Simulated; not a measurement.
# Pulling a contact apart: apex-to-apex contact, between Ag electrodes

Runs of an apex-to-apex contact, between Ag electrodes, by PBE; each point is a run of its own. Both spins are treated alike.

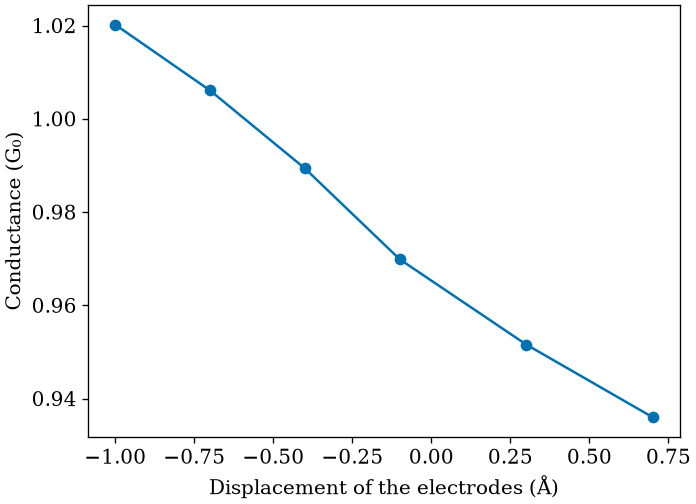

The conductance goes from 1.0 G₀ at −1.0 Å to 0.94 at 0.7 Å. Single conductances are uncertain: the largest of the program's own error estimates, for the mesh of k-points, reaches 36 %, and others add to it. Displacements count from the starting structure.

Values given without a source come from calculations.

Measured cost of this study's runs, whether or not they are used above (SCF and transmission, PBE, Ag, 62 atoms, k-mesh 4×4×1, cutoff 420 eV): 6 runs, 13 to 20 min each, on 8 threads of AMD EPYC 7R43 (Zen 3), shared host.
